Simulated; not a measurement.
## Single-point calculation of NaF2

System: NaF2 (6 atoms in the cell).
Method: DFT, b3-lyp, plane waves, PAW.

The structure was made by swapping elements on the sites of another compound; it need not be a known phase.

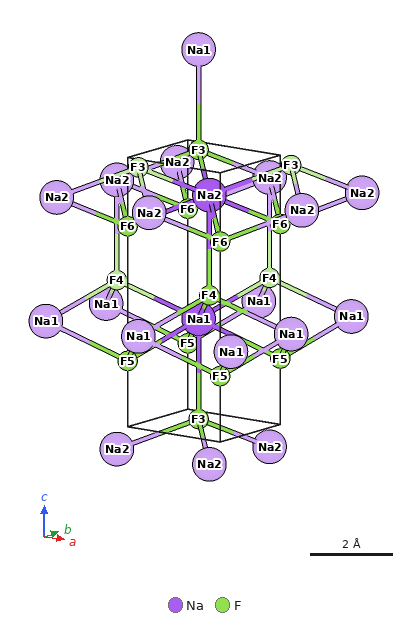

**Figure 1.** The input geometry (ball-and-stick view of the cell of the calculation, seen slightly off an axis; neighbours outside the cell are drawn fainter; atoms are numbered from 1 in the order of the input). Near neighbours in the crystal (not all of them lie inside the picture): Na has 7 F at 2.34 to 2.48 Å; F has 4 Na at 2.34 to 2.48 Å; F has 3 Na at 2.35 Å.

Input file
```yaml
crystal:
  lattice:
    - [3.7784005047, 0.0, 0.0]
    - [-1.8892002524, 3.2721908228, 0.0]
    - [0.0, 0.0, 6.6638502471]
  atoms:
    - { symbol: Na, position: [0.3333333333, 0.6666666667, 0.3763498096] }
    - { symbol: Na, position: [0.6666666667, 0.3333333333, 0.8763498096] }
    - { symbol: F, position: [0.3333333333, 0.6666666667, 0.0039678283], spin: 0.53 }
    - { symbol: F, position: [0.6666666667, 0.3333333333, 0.5039678283], spin: 0.53 }
    - { symbol: F, position: [0.0, 0.0, 0.2446823621], spin: 0.53 }
    - { symbol: F, position: [0.0, 0.0, 0.7446823621], spin: 0.53 }
basis:
  ecutwfc: 420
kpoints:
  mp_grid: { grid: [12, 12, 4] }
hamiltonian:
  xc: b3-lyp
scf:
  occupations: { method: gaussian, width: 0.1 }
  max_iter: 75
output:
  forces: true
  eigenvalues: true
  stress: true
magnetization:
  spin_polarized: true
```

Run as:
```bash
dft run input.yaml --threads 1 --pin off --max-ram 2560MiB --backend cpu --events-out ev --progress --plain --runs-dir out
```

Log
```
Error: YAML parse error: error: line 18 column 7: hamiltonian.xc: unknown variant `b3-lyp`, expected one of `lda`, `lda-pw`, `pw92`, `pbe`, `pbesol`, `rpbe`, `revpbe`, `blyp`, `pbe0`, `revpbe0`, `b3lyp`, `b3lyp5`, `hse06`, `wpbeh`, `hiss`, `lc_wpbe`, `cam_b3lyp`, `hf`, `r2scan`, `r2scanh`, `r2scan0`, `r2scan50`
  --> <input>:18:7
   |
16 |   mp_grid: { grid: [12, 12, 4] }
17 | hamiltonian:
18 |   xc: b3-lyp
   |       ^ hamiltonian.xc: unknown variant `b3-lyp`, expected one of `lda`, `lda-pw`, `pw92`, `pbe`, `pbesol`, `rpbe`, `revpbe`, `blyp`, `pbe0`, `revpbe0`, `b3lyp`, `b3lyp5`, `hse06`, `wpbeh`, `hiss`, `lc_wpbe`, `cam_b3lyp`, `hf`, `r2scan`, `r2scanh`, `r2scan0`, `r2scan50`
19 | scf:
20 |   occupations: { method: gaussian, width: 0.1 }
   |
```

Outcome

| quantity | value |
| --- | --- |
| outcome | refused by the program |
| space group (tolerance 0.01 Å) | P6₃mc (186) |
| hardware | 1 thread of Arm Neoverse V1, 112 GiB of memory available, shared host |

The input was spoiled on purpose: an unknown functional (`hamiltonian.xc`). The program refused the input: “YAML parse error: error: line 18 column 7: hamiltonian.xc: unknown variant `b3-lyp`, expected one of `lda`, `lda-pw`, `pw92`, `pbe`, `pbesol`, `rpbe`, `revpbe`, `blyp`, `pbe0`, `revpbe0`, `b3lyp`, `b3lyp5`, `hse06`, `wpbeh`, `hiss`, `lc_wpbe`, `cam_b3lyp`, `hf`, `r2scan`, `r2scanh`, `r2scan0`, `r2scan50` …”

The run behind this (6 atoms in its input) lasted 0.02 s of wall time on one thread of Arm Neoverse V1. The machine was shared with other jobs. The program was a development build.
